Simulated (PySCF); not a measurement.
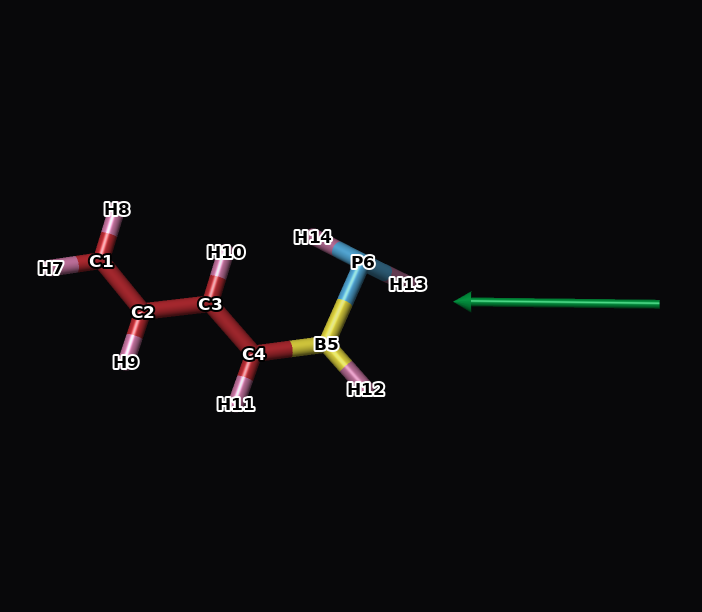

The arrow beside the molecule shows the direction of the dipole moment, from the negative to the positive end (its length means nothing). The geometry was computed by an optimisation with PBE0-D3(BJ)/def2-SVP. No frequency run is at hand to confirm it as a minimum. Method: WP04/pcSseg-1, gas phase (PySCF 2.14.0).

Q: Estimate the dipole moment.

A: 1.91 D; it points from the side of H13 to the side of H7 (the outermost atoms at the two ends).

Timing: the WP04/pcSseg-1 NMR shielding run behind this (14 atoms in its input) needed 12 s of wall time on one thread of Arm Neoverse V1, with a peak memory of 0.86 GiB. The host was shared with other jobs.
